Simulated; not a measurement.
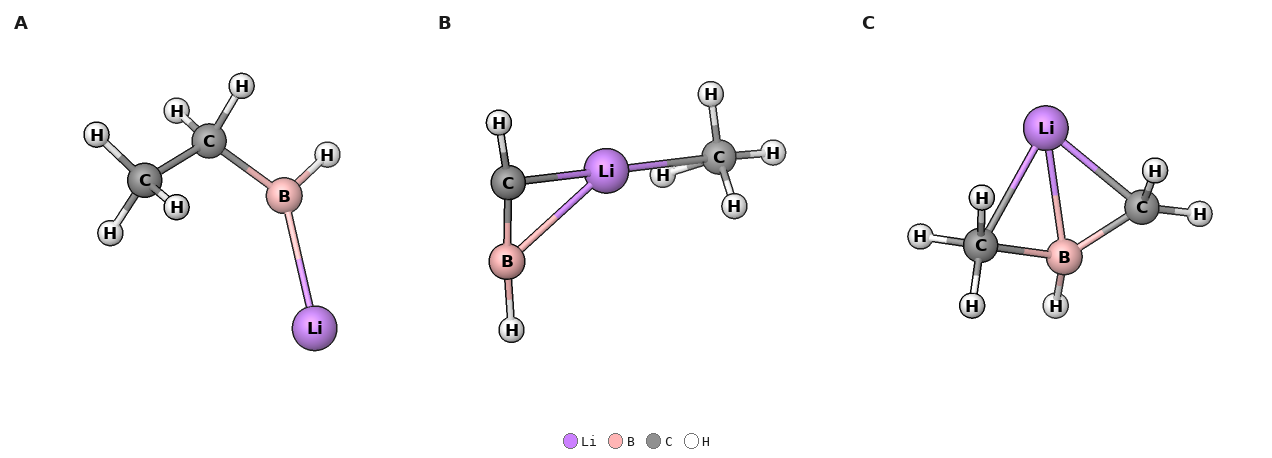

3 stationary structures of one formula. Geometries: PBE-D4/def2-SVP. Electronic energies: PBE-D4/def2-SVP, without zero-point energy. No frequency run is at hand to confirm each as a minimum. Each is one conformer, not always the lowest.

**Which is lowest in energy, and by how much?**

C is lowest; B lies 1.639 eV above it, A lies 1.966 eV above it.

Time and hardware: 3 timed runs behind this (inputs of 10 atoms) took 21 to 71 s of wall time each, on 2 threads of Arm Neoverse V1. The hosts were shared, and the program was a development build.
